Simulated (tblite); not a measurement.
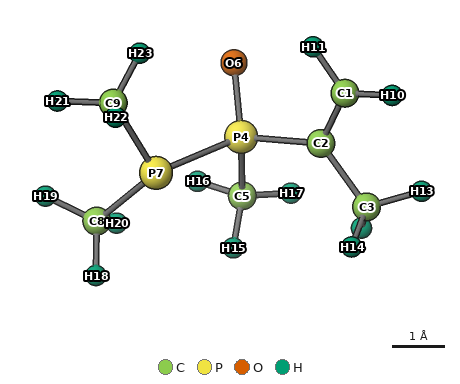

This is the input geometry for a relaxation of C6H14OP2. The picture is a ball-and-stick view, seen from a free direction.

All numbers below come from GFN2-xTB geometry optimisation, gas phase in tblite 0.8.0.

```xyz
23

C     2.3829    1.1479    1.0565
C     1.8214    0.2009    0.3024
C     2.5794   -1.1083    0.2618
P     0.2942    0.4463   -0.5854
C     0.1962   -0.7380   -1.9634
O     0.2931    1.8703   -1.0423
P    -1.4037   -0.0433    0.6644
C    -2.6425   -0.8977   -0.4154
C    -2.0897    1.4120    1.5517
H     3.2911    1.0359    1.6096
H     1.8568    2.1041    1.1155
H     2.4361   -1.5420   -0.7496
H     3.6682   -0.9072    0.3828
H     2.2227   -1.8252    1.0165
H    -0.0719   -1.7083   -1.4891
H    -0.6407   -0.3983   -2.6110
H     1.1338   -0.7983   -2.5349
H    -2.7599   -1.9302   -0.0138
H    -3.5819   -0.3196   -0.3749
H    -2.2712   -1.0105   -1.4589
H    -3.1627    1.5480    1.3036
H    -2.0673    1.1737    2.6518
H    -1.4893    2.3148    1.3321
```

### What does the optimiser find from here?

Over 193 geometry steps the energy falls by 1.446 eV. H20 moves most after the best rigid fit: 1.84 Å. By element the largest moves are H 1.84 Å, C 0.95 Å, P 0.70 Å, O 0.68 Å. Near-neighbour distances that change, for instance: P4–P7 2.164 → 2.222 Å, C2–P4 1.783 → 1.824 Å, C9–H22 1.126 → 1.090 Å, C2–C3 1.513 → 1.491 Å. Among the angles between lasting bonds that change: P4–P7–C9 113.1° → 92.8°, C8–P7–C9 113.4° → 98.3°, P4–P7–C8 107.0° → 93.7°. Among other motions, groups turn about C2–C3 by about 40°, C2–P4 by about 35°.

History of the run:

```csv
step,"E − E(0), eV"
0,0.0000
1,-0.3372
2,-0.5260
3,-0.6235
4,-0.6826
5,-0.7120
6,-0.7342
7,-0.7692
8,-0.8144
9,-0.8603
10,-0.9108
20,-1.0507
29,-1.0884
39,-1.1187
49,-1.2000
58,-1.2695
68,-1.3406
77,-1.3758
87,-1.4001
97,-1.4092
106,-1.4139
116,-1.4215
126,-1.4306
135,-1.4347
145,-1.4392
154,-1.4411
164,-1.4433
174,-1.4450
183,-1.4458
193,-1.4461
```

Final geometry:

```xyz
23

C     2.2209    1.4649    0.4842
C     1.6450    0.2903    0.2843
C     2.0945   -1.0120    0.8546
P     0.1251    0.2641   -0.7234
C     0.4780   -0.9360   -2.0721
O    -0.2996    1.5827   -1.2267
P    -1.3803   -0.7385    0.5680
C    -2.7949   -0.3027   -0.5358
C    -1.4858    0.7033    1.7197
H     3.1090    1.5847    1.0853
H     1.8076    2.3517    0.0319
H     2.5408   -1.6326    0.0780
H     2.8309   -0.8586    1.6409
H     1.2381   -1.5512    1.2625
H     0.6381   -1.9366   -1.6823
H    -0.3759   -0.9332   -2.7470
H     1.3571   -0.5925   -2.6149
H    -2.8445   -1.0123   -1.3609
H    -3.7221   -0.3683    0.0324
H    -2.6686    0.7072   -0.9271
H    -2.3877    0.6139    2.3244
H    -0.6203    0.7044    2.3816
H    -1.5104    1.6343    1.1525
```

After the run, drawn alike:

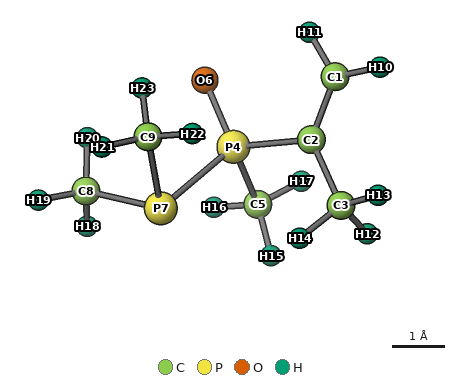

The GFN2-xTB geometry optimisation behind this (23 atoms in its input) needed 1.6 s of wall time on one thread of Arm Neoverse V2, with a peak memory of 0.18 GiB. The host was shared with other jobs.
